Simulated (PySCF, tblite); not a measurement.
**C₅H₈BCl: geometry, infrared bands and NMR shifts**

What infrared bands and NMR shifts should C₅H₈BCl (`C[C@H](BCl)C1=CC1`) show?

Programs: tblite 0.8.0 and PySCF 2.14.0, with density-fitted response routines of our own. Each step states its level of theory. These are calculated values for one molecule in the gas phase, unless marked as measured. Atoms are numbered from 0 throughout.

**1. The starting structure**

15 atoms, charge 0, multiplicity 1; geometry from: force field or distance geometry start.

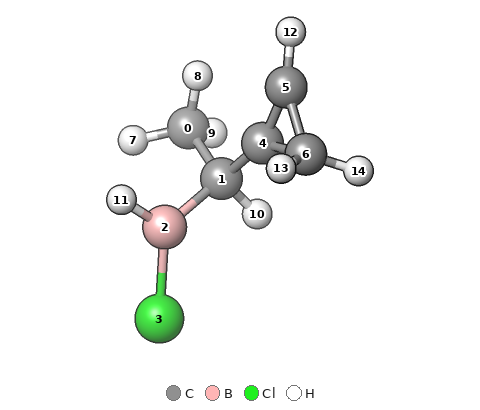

As it starts; carbon grey, boron pink, chlorine green, hydrogen white, atoms numbered.

**2. Relaxing the molecule with GFN2-xTB**

Job settings and geometry (Å):

```
{"job": {"kind": "relax", "xc": "GFN2-xTB", "basis": "xTB"}, "charge": 0, "multiplicity": 1}
C      1.257000     1.231200    -0.605100
C      0.707700     0.093500     0.231900
B      1.253700    -1.306800    -0.297600
Cl     2.452000    -2.280800     0.679700
C     -0.796900     0.075200     0.258200
C     -1.986600     0.546800    -0.099200
C     -1.988800    -0.641400     0.780000
H      2.004700     0.839600    -1.315800
H      0.370700     1.689100    -1.111000
H      1.778900     1.961900     0.046600
H      1.051900     0.162700     1.285300
H      0.966000    -1.611300    -1.412700
H     -2.582000     1.276700    -0.624000
H     -2.293900    -1.604000     0.326900
H     -2.198900    -0.424300     1.834900
```

The run is started by

```
$ OMP_NUM_THREADS=1 python probes_run.py task.json out
```

The driver reads the jobs from task.json and runs them one after another.

The log of the run:

```text
step      E/eV     max force
  0    -557.27714    2.021
  1    -557.48266    1.608
  2    -557.61177    1.086
  3    -557.64867    1.603
  4    -557.68187    0.517
  5    -557.69381    0.262
  6    -557.70077    0.282
  7    -557.70606    0.169
  8    -557.70881    0.134
  9    -557.71076    0.128
 10    -557.71204    0.085
 11    -557.71296    0.072
 12    -557.71357    0.059
 13    -557.71399    0.058
 14    -557.71426    0.045
 15    -557.71449    0.043
 16    -557.71475    0.047
 17    -557.71506    0.058
 18    -557.71539    0.058
 19    -557.71573    0.048
 20    -557.71612    0.057
 21    -557.71664    0.065
 22    -557.71729    0.085
 23    -557.71797    0.070
 24    -557.71858    0.060
 25    -557.71918    0.057
 26    -557.71996    0.090
 27    -557.72086    0.102
 28    -557.72166    0.074
 29    -557.72234    0.079
 30    -557.72307    0.085
 31    -557.72400    0.135
 32    -557.72506    0.131
 33    -557.72599    0.088
 34    -557.72681    0.087
 35    -557.72791    0.109
 36    -557.72995    0.214
 37    -557.73320    0.292
 38    -557.73690    0.257
 39    -557.74088    0.188
 40    -557.69548    1.053
 41    -557.74589    0.139
 42    -557.74862    0.130
 43    -557.75791    0.652
 44    -557.76632    0.132
 45    -557.77117    0.164
 46    -557.77348    0.508
 47    -557.78120    0.162
 48    -557.78496    0.141
 49    -557.79368    0.379
 50    -557.80016    0.140
 51    -557.80281    0.116
 52    -557.80600    0.188
 53    -557.80770    0.092
 54    -557.80889    0.081
 55    -557.80973    0.087
 56    -557.81081    0.087
 57    -557.81237    0.108
 58    -557.81435    0.138
 59    -557.81638    0.124
 60    -557.81816    0.109
 61    -557.81977    0.110
 62    -557.82130    0.099
 63    -557.82259    0.097
 64    -557.82322    0.090
 65    -557.82407    0.073
 66    -557.82464    0.052
 67    -557.82570    0.064
 68    -557.82632    0.064
 69    -557.82702    0.041
 70    -557.82732    0.033
 71    -557.82749    0.032
 72    -557.82763    0.031
 73    -557.82780    0.032
 74    -557.82796    0.031
 75    -557.82813    0.040
 76    -557.82833    0.045
 77    -557.82866    0.045
 78    -557.82919    0.062
 79    -557.82984    0.066
 80    -557.83044    0.056
 81    -557.83083    0.047
 82    -557.83115    0.049
 83    -557.83162    0.049
 84    -557.83214    0.052
 85    -557.83263    0.051
 86    -557.83305    0.046
 87    -557.83350    0.052
 88    -557.83402    0.051
 89    -557.83444    0.060
 90    -557.83482    0.060
 91    -557.83515    0.045
 92    -557.83572    0.040
 93    -557.83610    0.051
 94    -557.83669    0.066
 95    -557.83706    0.053
 96    -557.83748    0.061
 97    -557.83809    0.090
 98    -557.83923    0.140
 99    -557.84078    0.157
100    -557.84162    0.149
101    -557.84174    0.143
102    -557.84329    0.066
103    -557.84359    0.061
104    -557.84425    0.055
105    -557.84458    0.051
106    -557.84520    0.068
107    -557.84553    0.060
108    -557.84587    0.062
109    -557.84619    0.046
110    -557.84656    0.049
111    -557.84685    0.052
112    -557.84719    0.050
113    -557.84754    0.040
114    -557.84793    0.042
115    -557.84822    0.042
116    -557.84841    0.032
117    -557.84854    0.023
118    -557.84863    0.025
119    -557.84871    0.022
120    -557.84879    0.018
121    -557.84885    0.017
122    -557.84889    0.015
123    -557.84892    0.011
124    -557.84894    0.009
```

Along the way: (not every step is listed)

```csv
step,energy from step 0 (eV),largest force (eV/Å)
0,0.0000,2.0206
1,-0.2055,1.6084
2,-0.3346,1.0857
3,-0.3715,1.6031
4,-0.4047,0.5167
5,-0.4167,0.2619
6,-0.4236,0.2819
7,-0.4289,0.1687
8,-0.4317,0.1342
19,-0.4386,0.0480
30,-0.4459,0.0850
41,-0.4688,0.1393
52,-0.5289,0.1878
63,-0.5454,0.0965
74,-0.5508,0.0306
85,-0.5555,0.0506
96,-0.5603,0.0611
107,-0.5684,0.0596
118,-0.5715,0.0247
119,-0.5716,0.0217
120,-0.5716,0.0185
121,-0.5717,0.0169
122,-0.5717,0.0148
123,-0.5718,0.0109
124,-0.5718,0.0094
```

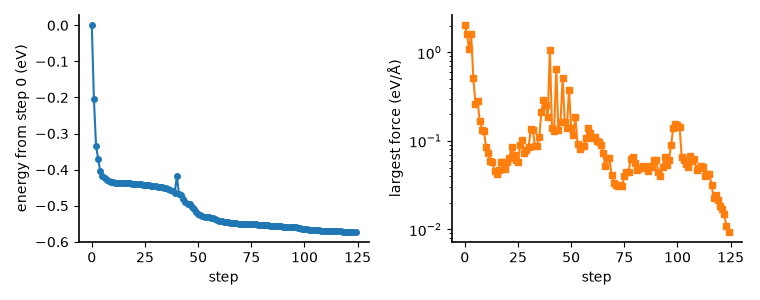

Energy and largest force along the relaxation.

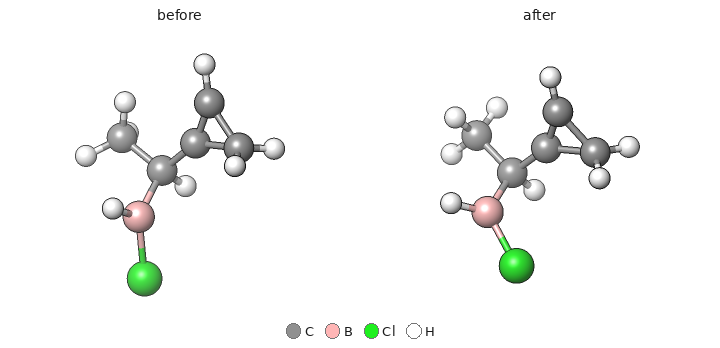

Before and after, at one scale.

Distances of close pairs at the start and the end, largest changes first:

```csv
bond,before (Å),after (Å),change (Å)
B2–Cl3,1.827,1.690,-0.138
C0–H8,1.119,1.086,-0.032
C1–C4,1.505,1.478,-0.027
C4–C5,1.329,1.302,-0.027
C5–C6,1.478,1.503,+0.025
C0–H9,1.110,1.088,-0.022
C6–H13,1.107,1.086,-0.021
B2–H11,1.191,1.173,-0.018
```

The final coordinates are the input of the step that follows.

**3. Harmonic vibrations with GFN2-xTB**

Job settings and geometry (Å):

```
{"job": {"kind": "ir", "xc": "GFN2-xTB", "basis": "xTB"}, "charge": 0, "multiplicity": 1}
C      1.258932     1.354650    -0.543357
C      0.808719     0.093345     0.200597
B      1.131563    -1.285616    -0.533050
Cl     1.217335    -2.713813     0.366148
C     -0.665693     0.025447     0.267981
C     -1.849903     0.332527    -0.177739
C     -1.816893    -0.581675     1.015020
H      2.344330     1.395367    -0.591089
H      0.868161     1.354508    -1.557041
H      0.899128     2.246205    -0.034307
H      1.187984     0.120551     1.228109
H      1.227274    -1.346163    -1.700418
H     -2.488419     0.849970    -0.848873
H     -2.048049    -1.634921     0.888183
H     -2.078883    -0.202392     1.997923
```

The log of the run:

```text
mode    cm-1     km/mol
  1      42.5      0.55
  2      53.4      0.99
  3     118.3      5.24
  4     183.8      0.00
  5     195.0      3.62
  6     215.8      1.29
  7     296.1      3.53
  8     375.4     14.86
  9     455.8      4.17
 10     651.6     18.23
 11     671.3     21.84
 12     752.9     32.59
 13     774.9      7.36
 14     886.6     35.25
 15     924.5      2.51
 16     991.0      3.85
 17     995.1      1.36
 18    1027.6     79.17
 19    1038.1      9.67
 20    1052.7      7.09
 21    1064.4     89.17
 22    1092.8      5.19
 23    1121.0     40.73
 24    1168.0     42.99
 25    1219.3     26.60
 26    1298.2      4.73
 27    1407.3      1.40
 28    1495.1      4.69
 29    1496.8      2.56
 30    1499.5      4.21
 31    1859.2     12.57
 32    2613.1     80.59
 33    2925.5     32.25
 34    2989.7     67.02
 35    3011.4     65.01
 36    3031.2     29.55
 37    3040.1     30.34
 38    3052.9     23.12
 39    3241.9      7.45
```

The strongest bands and the atoms that carry them (share of the mass-weighted mode):

| cm⁻¹ | km/mol | atoms |
| --- | --- | --- |
| 887 | 35.2 | B2 30 %, H11 19 %, C1 17 %, H9 13 % |
| 1028 | 79.2 | H11 36 %, B2 23 %, H10 12 %, H8 10 % |
| 1064 | 89.2 | H11 18 %, H10 14 %, H9 12 % |
| 1121 | 40.7 | C1 33 %, C0 17 %, H8 12 %, H11 10 % |
| 1168 | 43.0 | H10 35 %, C1 18 %, C6 16 % |
| 2613 | 80.6 | H11 92 % |
| 2990 | 67.0 | H13 49 %, H14 42 % |
| 3011 | 65.0 | H14 52 %, H13 45 % |

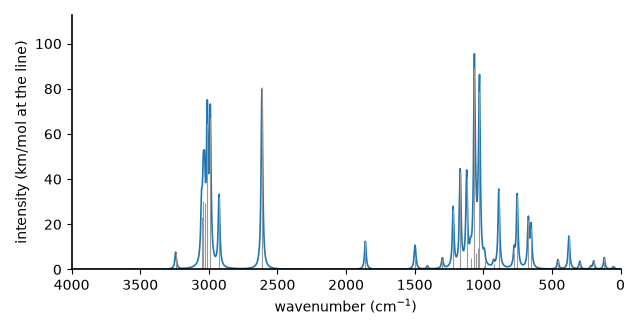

The infrared spectrum from these modes, unscaled. Lines are broadened to a width of 14 cm⁻¹ (Lorentzian).

**4. Shielding tensors: PBE0/pcSseg-1**

Settings changed since step 3:

```diff
@@ -1,2 +1,2 @@
-{"job": {"kind": "ir", "xc": "GFN2-xTB", "basis": "xTB"}, "charge": 0, "multiplicity": 1}
+{"job": {"kind": "nmr", "xc": "PBE0", "basis": "pcSseg-1"}, "charge": 0, "multiplicity": 1}
 C      1.258932     1.354650    -0.543357
```

Method: GIAO PBE0/pcSseg-1 NMR shielding, non-relativistic, gas phase.

The log of the run:

```text
coarse grid: 13104 points
cycle   1  E = -679.7870010042  dE =  9.624e-01  |g| = 3.592e-01  |ddm| = 3.455e+00
cycle   2  E = -679.7890715353  dE = -2.071e-03  |g| = 3.643e-01  |ddm| = 7.272e-01
cycle   3  E = -679.8233264207  dE = -3.425e-02  |g| = 3.294e-02  |ddm| = 4.048e-01
cycle   4  E = -679.8234963779  dE = -1.700e-04  |g| = 2.263e-02  |ddm| = 7.070e-02
cycle   5  E = -679.8236168155  dE = -1.204e-04  |g| = 8.709e-03  |ddm| = 3.301e-02
cycle   6  E = -679.8236342969  dE = -1.748e-05  |g| = 2.279e-03  |ddm| = 9.142e-03
cycle   7  E = -679.8236354361  dE = -1.139e-06  |g| = 5.806e-04  |ddm| = 2.376e-03
final grid: 121976 points
cycle   8  E = -679.8635421305  dE = -3.988e-05  |g| = 7.573e-03  |ddm| = 3.051e-02
cycle   9  E = -679.8635381484  dE =  3.982e-06  |g| = 8.432e-03  |ddm| = 1.624e-02
cycle  10  E = -679.8635566837  dE = -1.854e-05  |g| = 1.513e-03  |ddm| = 9.061e-03
cycle  11  E = -679.8635571707  dE = -4.871e-07  |g| = 4.520e-04  |ddm| = 1.787e-03
cycle  12  E = -679.8635572198  dE = -4.907e-08  |g| = 8.192e-05  |ddm| = 5.592e-04
cycle  13  E = -679.8635572213  dE = -1.476e-09  |g| = 2.428e-05  |ddm| = 1.256e-04
cycle  14  E = -679.8635572214  dE = -1.442e-10  |g| = 6.770e-06  |ddm| = 2.763e-05
converged SCF energy = -679.8635572214

GIAO shielding tensors (ppm)
atom      isotropic    diamagn.    paramagn.     s11        s22        s33       span
  0 C      169.438     244.960     -75.522    159.805    162.835    185.675     25.870
  1 C      145.036     247.548    -102.511    119.863    149.464    165.783     45.920
  2 B       34.676     190.946    -156.270    -10.076     10.891    103.213    113.289
  3 Cl     644.863    1148.353    -503.489    335.144    559.336   1040.110    704.966
  4 C       60.638     257.336    -196.698    -71.574     91.108    162.380    233.954
  5 C       68.257     255.908    -187.651    -80.760    103.705    181.826    262.586
  6 C      177.613     251.370     -73.756    141.255    150.477    241.108     99.853
  7 H       30.269      28.516       1.753     25.649     27.799     37.360     11.711
  8 H       30.022      29.948       0.074     26.336     28.387     35.344      9.008
  9 H       30.283      29.323       0.960     26.055     28.245     36.550     10.495
 10 H       28.636      30.770      -2.134     24.429     29.056     32.422      7.993
 11 H       25.451      28.986      -3.535     23.394     25.382     27.578      4.184
 12 H       24.453      33.275      -8.821     19.548     24.812     29.000      9.451
 13 H       30.777      31.104      -0.327     25.451     28.346     38.533     13.082
 14 H       30.652      30.988      -0.336     25.197     27.201     39.559     14.362
```

Run time: 28 s. Hardware: 1 thread of Intel Xeon Platinum 8175M at 2.50GHz, shared host; peak memory 0.75 GiB.

Shifts follow as δ = σ(reference) − σ, with reference shieldings (ppm) from runs at the same level and on the same kind of geometry: 1H TMS 31.72, 13C TMS 186.9, 11B BF3·OEt2 100.1, 35Cl HCl 950. The references are single molecules in the gas phase. Atoms listed in one row are averaged.

| atoms | environment | σ (ppm) | δ (ppm) | δ scaled to CDCl3 |
| --- | --- | --- | --- | --- |
| C4 | fully substituted alkene carbon | 60.6 | 126.3 | 121.3 |
| C5 | alkene CH | 68.3 | 118.7 | 113.9 |
| C1 | allylic sp3 CH bonded to B | 145.0 | 41.9 | 39.0 |
| C0 | methyl carbon | 169.4 | 17.5 | 15.2 |
| C6 | three-membered-ring carbon | 177.6 | 9.3 | 7.2 |
| H12 | hydrogen on an alkene CH | 24.45 | 7.26 | 6.95 |
| H11 | hydrogen on a boron bonded to C, Cl | 25.45 | 6.27 | – |
| H10 | hydrogen on an allylic sp3 CH bonded to B | 28.64 | 3.08 | 3.01 |
| H7, H8, H9 | hydrogen on a methyl carbon | 30.19 | 1.53 | 1.54 |
| H14 | hydrogen on a three-membered-ring carbon | 30.65 | 1.06 | 1.11 |
| H13 | hydrogen on a three-membered-ring carbon | 30.78 | 0.94 | 0.99 |
| B2 | boron bonded to C, Cl, H | 34.7 | 65.4 | – |
| Cl3 | chlorine bonded to B | 645 | 305 | – |

The scaled column applies a straight-line fit of computed shieldings to shifts measured in CDCl3, with any fitted terms for Cl, Br or S neighbours (root-mean-square error 0.16 ppm for H, 1.9 ppm for C).

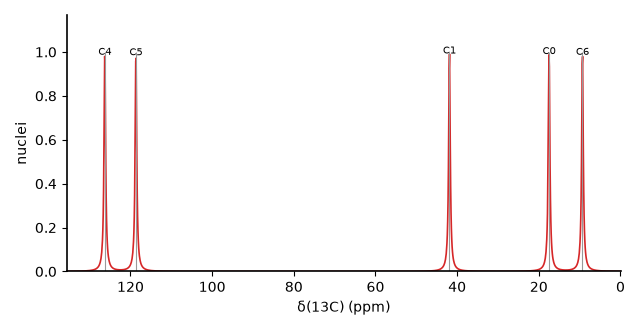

13C lines at the computed shifts, without couplings. Lines are broadened to a width of 0.47 ppm (Lorentzian).

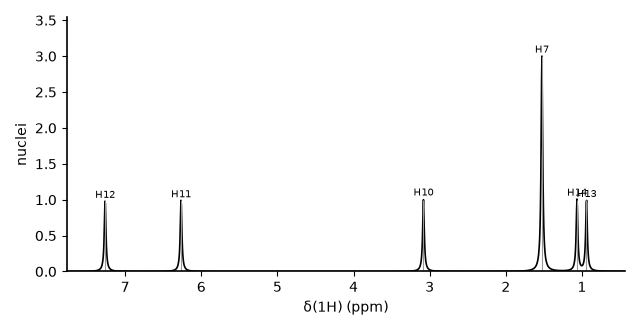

1H lines at the computed shifts, without couplings. Lines are broadened to a width of 0.03 ppm (Lorentzian).

Charges from the same density, by scheme (e):

| atoms | Mulliken | IAO | Hirshfeld | ESP fit |
| --- | --- | --- | --- | --- |
| C0 | -0.19 | -0.41 | -0.11 | -0.46 |
| C1 | -0.42 | -0.26 | -0.09 | 0.20 |
| B2 | 0.34 | 0.10 | 0.15 | 0.14 |
| Cl3 | -0.17 | -0.02 | -0.03 | -0.12 |
| C4 | -0.05 | 0.03 | 0.01 | -0.07 |
| C5 | -0.19 | -0.18 | -0.05 | -0.08 |
| C6 | -0.14 | -0.28 | -0.11 | -0.38 |

IAO charges:

C0 -0.41; C1 -0.26; B2 0.10; Cl3 -0.02; C4 0.03; C5 -0.18; C6 -0.28; H7 0.14; H8 0.14; H9 0.15; H10 0.16; H11 0.02; H12 0.17; H13 0.12; H14 0.12

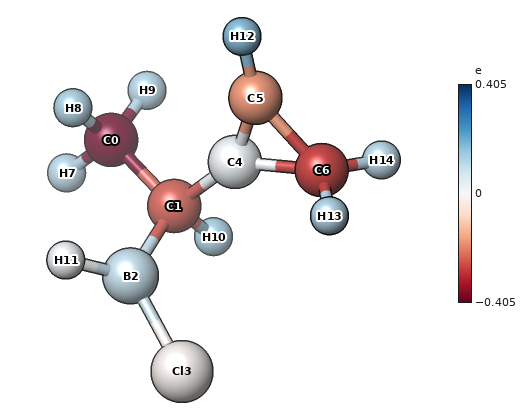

IAO charges, as colours on the atoms.

Mayer bond orders: C0–C1 1.05, C1–B2 0.93, B2–Cl3 1.20, C1–C4 0.96, C4–C5 1.67, C5–C6 0.95, C6–C4 0.93.

Ring of atoms C4, C5, C6: NICS(0) -29.5, NICS(1) -7.6, NICS(1)zz -15.3 ppm (means of both faces).

In rings of three or four atoms NICS is ruled by the nearby σ bonds, so it says little on aromaticity.

**5. What came out**

| quantity | value |
| --- | --- |
| strongest single infrared mode (GFN2-xTB) | 1064 cm⁻¹, 89 km/mol |
| zero-point energy (GFN2-xTB) | 72.0 kcal/mol |
| 13C shifts against TMS (PBE0/pcSseg-1) | 126.3, 118.7, 41.9, 17.5, 9.3 ppm |
| 1H shifts against TMS (PBE0/pcSseg-1, means over atoms taken as alike) | 7.26, 6.27, 3.08, 1.53, 1.06, 0.94 ppm |
| 11B shifts against BF3·OEt2 (PBE0/pcSseg-1) | 65.4 ppm |
| 35Cl shifts against HCl (PBE0/pcSseg-1) | 305 ppm |

**Reading.** Over 124 steps the energy fell by 0.572 eV; of the close pairs, B2–Cl3 changed most, 1.827 to 1.690 Å. No mode is imaginary among the 39: a minimum at this level. The strongest single mode, at 1064 cm⁻¹, has its largest shares on H11, H10 and H9 (the list is cut at 3 atoms). GFN2-xTB is a fitted tight-binding method: band positions and strengths are rough. Its intensities can rank the bands wrongly. The most deshielded hydrogen is H12 (hydrogen on an alkene CH), at 7.26 ppm: attached to an sp2 carbon and in the plane of the double bond. At PBE0/pcSseg-1: Shielding is most anisotropic at Cl3 (span 705 ppm, paramagnetic term -503 ppm).
